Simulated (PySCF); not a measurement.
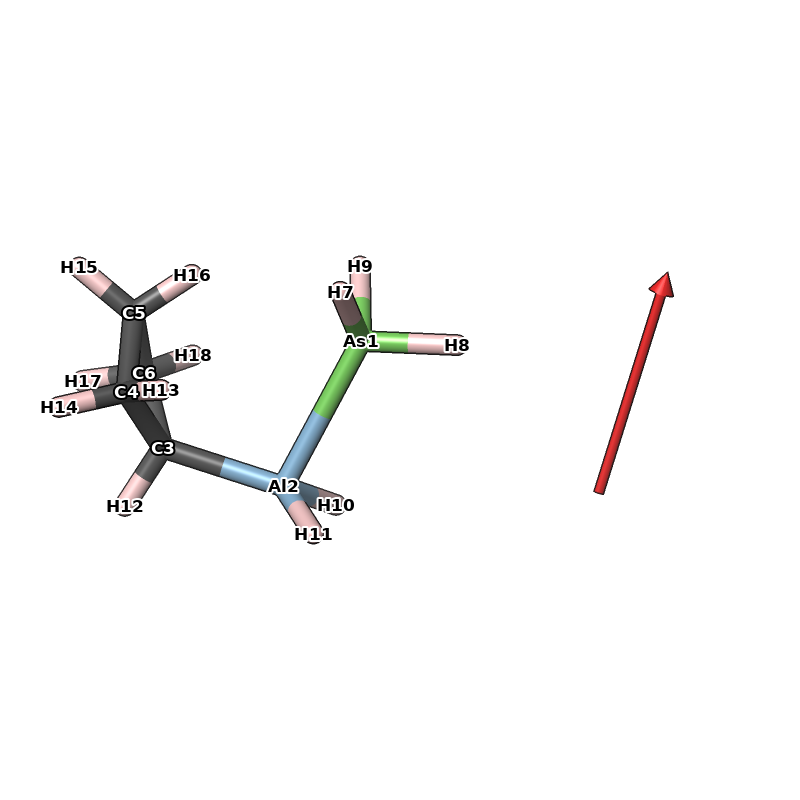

The arrow beside the molecule shows the direction of the dipole moment, from the negative to the positive end (its length means nothing). Computed geometry: PBE0-D3(BJ)/def2-SVP optimisation. No frequency run is at hand to confirm it as a minimum. Method: PBE/pcSseg-1, gas phase (PySCF 2.14.0).

> How large is the dipole moment?

3.33 D; it points from the side of H12 to the side of H7, H9 (the outermost atoms at the two ends).

The PBE/pcSseg-1 NMR shielding run behind this (18 atoms in its input) took 40 s on one thread (processor not recorded).
